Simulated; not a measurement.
# Relaxation around an H interstitial in C

An H interstitial in C, a crystal with space group Fd3̄m: charge state −1, in a supercell of 129 atoms. The atoms were relaxed with PBEsol.

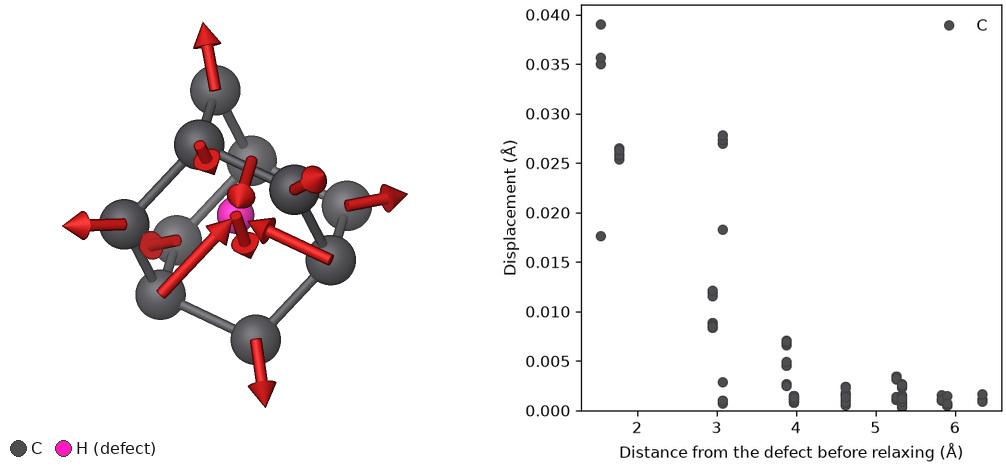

Left: the surroundings of the defect before relaxing, with arrows 38 times as long as the displacements. Right: how far each other atom moves.

The nearest neighbours of the H atom are four C. Their distance from it shrinks from 1.54 to 1.51 Å on average. The largest displacement of another atom is 0.04 Å; beyond 5.0 Å, half the shortest distance between a defect and its periodic image, no atom moves by more than 0.01 Å.

Measured cost: 2.2 min on 8 threads of Arm Neoverse V2, overloaded host (relaxation of atoms, PBEsol, HC128, 129 atoms, charge -1, k-mesh 1×1×1, cutoff 420 eV).
